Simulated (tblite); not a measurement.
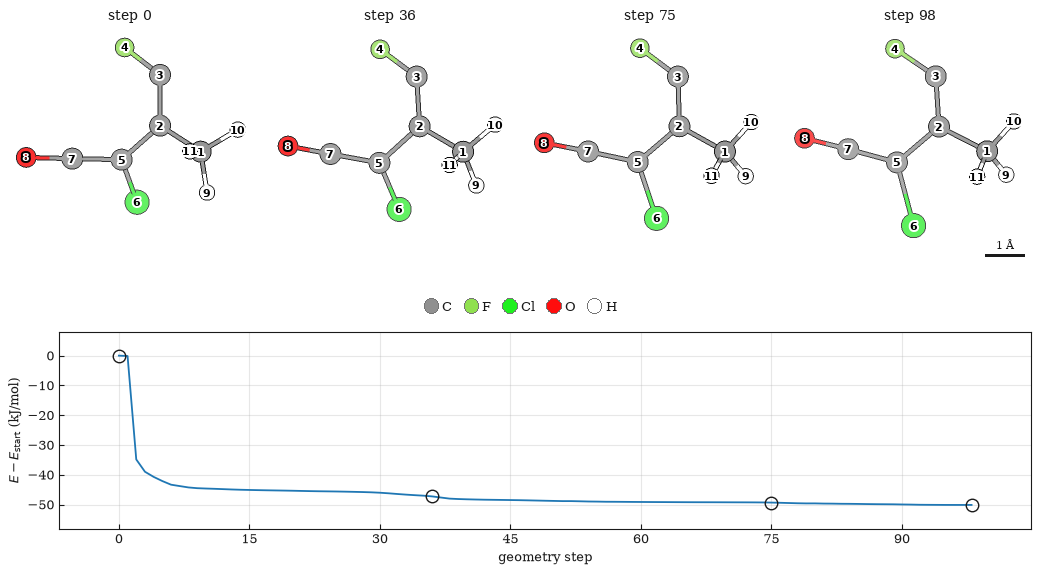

Frames of a relaxation of C$_{5}$H$_{3}$ClFO (multiplicity 2), marked on the history of the run. Style: ball-and-stick. Shown at a tilt.

Computed with GFN2-xTB geometry optimisation, gas phase in tblite 0.8.0. 

**What happens along the run?**

The largest move after the best rigid fit is that of Cl6, 1.28 Å. By element the largest moves are Cl 1.28 Å, H 0.94 Å, O 0.85 Å, F 0.40 Å, C 0.38 Å. Some distances before and after: C7–O8 1.238 → 1.159 Å, C1–H10 1.125 → 1.085 Å, C1–H11 1.114 → 1.088 Å, C3–F4 1.352 → 1.326 Å. Bond angles that change, for instance: C2–C5–C7 119.4° → 125.0°, C2–C5–Cl6 123.2° → 118.6°, C2–C3–F4 125.1° → 129.1°. Among other motions, groups turn about C1–C2 by about 45°, C2–C5 by about 45°. After 98 geometry steps the energy has fallen by 50.1 kJ/mol. From step 0 to 36: H9 moves most (0.44 Å), energy −47.3 kJ/mol. From step 36 to 75: Cl6 moves most (0.46 Å), energy −2.07 kJ/mol. From step 75 to 98: Cl6 moves most (0.47 Å), energy −0.80 kJ/mol.

| step | E − E(0), kJ/mol |
| --- | --- |
| 0 | 0.00 |
| 1 | -0.12 |
| 2 | -34.85 |
| 3 | -38.98 |
| 4 | -40.70 |
| 5 | -42.11 |
| 6 | -43.32 |
| 7 | -43.79 |
| 8 | -44.25 |
| 9 | -44.50 |
| 10 | -44.61 |
| 15 | -45.09 |
| 19 | -45.30 |
| 24 | -45.57 |
| 29 | -45.89 |
| 33 | -46.66 |
| 38 | -48.00 |
| 42 | -48.36 |
| 47 | -48.58 |
| 52 | -48.84 |
| 56 | -49.05 |
| 61 | -49.14 |
| 66 | -49.21 |
| 70 | -49.24 |
| 75 | -49.33 |
| 79 | -49.61 |
| 84 | -49.75 |
| 89 | -49.91 |
| 93 | -50.08 |
| 98 | -50.12 |

Cost: the GFN2-xTB geometry optimisation behind this (11 atoms in its input) took 0.6 s on one thread of Arm Neoverse V1, with a peak memory of 0.18 GiB. The host was shared, so the time is rough.
